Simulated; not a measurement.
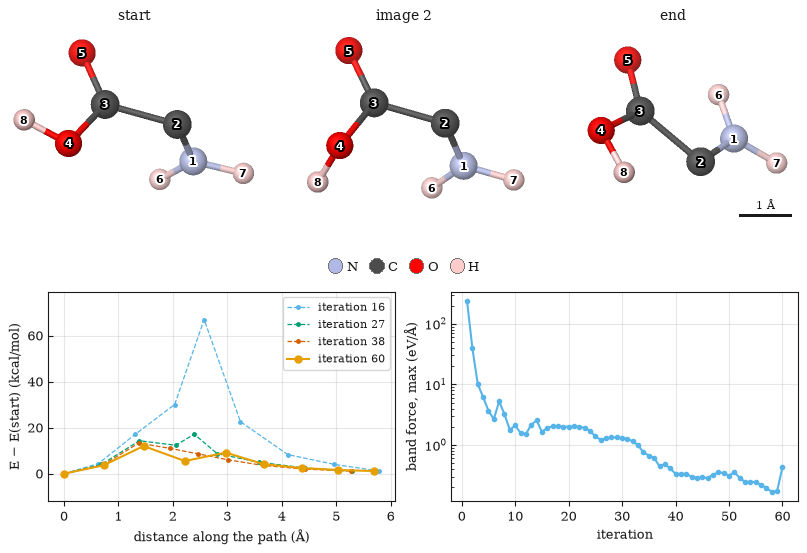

NEB run on C2H3NO2. Images are numbered from 0 (start) to 8 (end). The plot follows the band through its iterations. The picture is a ball-and-stick view, seen from a free direction.

The calculation used RKS revPBE-D4/6-31G* in the program. Settings: 7 movable images; climbing image; force threshold 0.05 eV/Å; iteration limit 60; optimiser FIRE; starting path through a guess of the saddle point.

Q: Judge this run.

A: The result isn't final. The band hadn't converged when the run stopped after 60 iterations. The largest component of the band force went from 240 to 0.43 eV/Å. The barrier read from it is provisional, though the highest image hardly moved in the last two iterations. The first iteration put the highest image at 1048.5 kcal/mol. The energy climbs by 12.0 kcal/mol to image 2 and then falls by 10.9 kcal/mol, so the end point sits at +1.2 kcal/mol. The profile has 2 maxima (images 2, 4) with a dip at image 3 (+5.5 kcal/mol), which on an unconverged band is provisional.

The revPBE-D4/6-31G* path search behind this (8 atoms in its input) lasted 7.3 min of wall time on one thread of Intel Xeon 6975P-C (Granite Rapids), with a peak memory of 0.16 GiB. The host was shared, and the program was a development build.
